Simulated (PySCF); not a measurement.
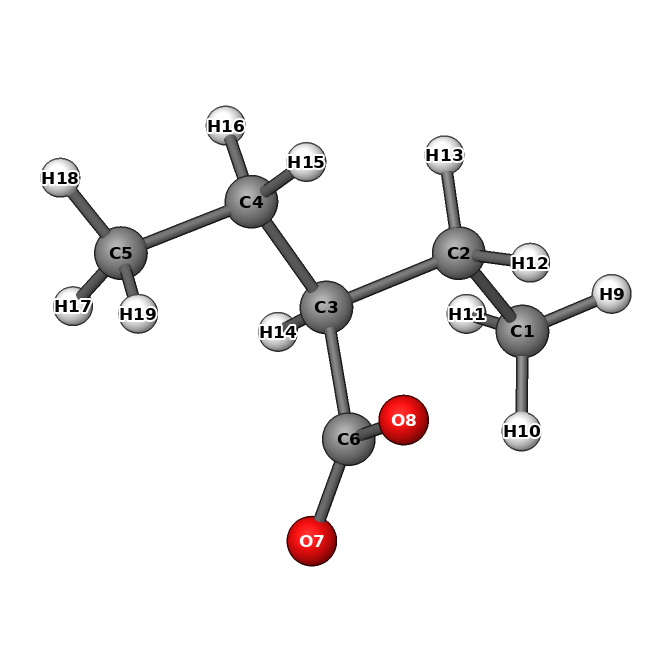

The questions are on isotropic NMR shieldings of the C atoms. Charge −1, singlet. Geometry: a frame of a GFN2-xTB molecular-dynamics simulation, not a minimum. Method: GIAO PBE0/pcSseg-1 NMR shielding, non-relativistic, gas phase (PySCF 2.14.0).

Q: Which C atom is the most shielded (lowest chemical shift)?

A: C5 (169.2 ppm).

Q: Which C atom is the least shielded (highest chemical shift)?

A: C6 (16.7 ppm).

Q: How wide is the range of C shifts?

A: 152.5 ppm.

List the isotropic NMR shieldings of the C atoms.

```csv
atom,σ (ppm)
C1,165.4
C2,145.5
C3,121.9
C4,148.5
C5,169.2
C6,16.7
```

Run time: the PBE0/pcSseg-1 NMR shielding run behind this (19 atoms in its input) took 1.9 min of wall time on one thread (processor not recorded).
